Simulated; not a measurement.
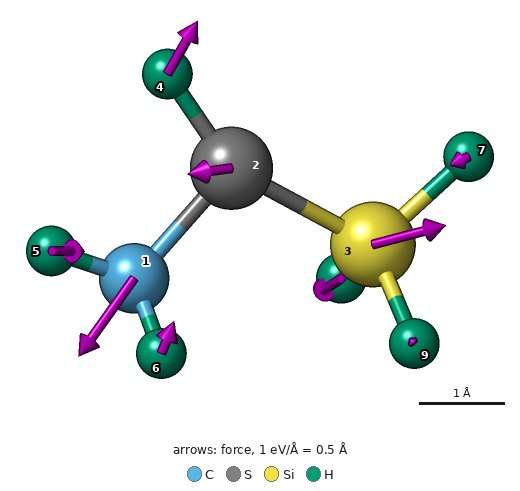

Starting geometry of CH6SSi with the computed forces as purple arrows. Style: ball-and-stick. Shown at a tilt.

The run was meant to prepare an end point of a later path (hydrogen shift) calculation, from a guessed geometry; whether the relaxed structure still is that end point isn't judged here.

Theory: RKS PBE/cc-pVDZ. Settings: no spin polarisation; force threshold 0.02 eV/Å; at most 50 steps.

> What follows when this structure is relaxed?

It isn't relaxed: the largest force vector, on the C atom, is 2.35 eV/Å. The final displacements have little in common with the starting forces (cosine between the two patterns 0.26). The largest move after the best rigid fit is that of an H atom, 1.02 Å. Largest moves by element: H 1.02 Å, S 0.54 Å, Si 0.13 Å, C 0.13 Å. Some distances before and after: H–S 1.380 → 1.477 Å, H–Si 1.425 → 1.500 Å, S–Si 2.136 → 2.208 Å, C–H 1.142 → 1.104 Å. Among the angles between lasting bonds that change: Si–S–H 150.3° → 94.7°, C–S–H 104.0° → 121.8°, H–C–H 103.8° → 115.2°. Over 12 accepted moves (14 points after the start) the energy falls by 2.275 eV. Largest force component: 2 eV/Å at the start, 0.011 eV/Å at the end. The line search rejected the trial steps at points 9, 11 of the run, counted from 0.

The PBE/cc-pVDZ relaxation behind this (9 atoms in its input) took 36 s of wall time on one thread (processor not recorded). The command was `dft run input.yaml --threads 1 --pin off --max-ram 2048MiB --backend cpu --events-out ev --progress --plain --runs-dir out`. The program was a development build.
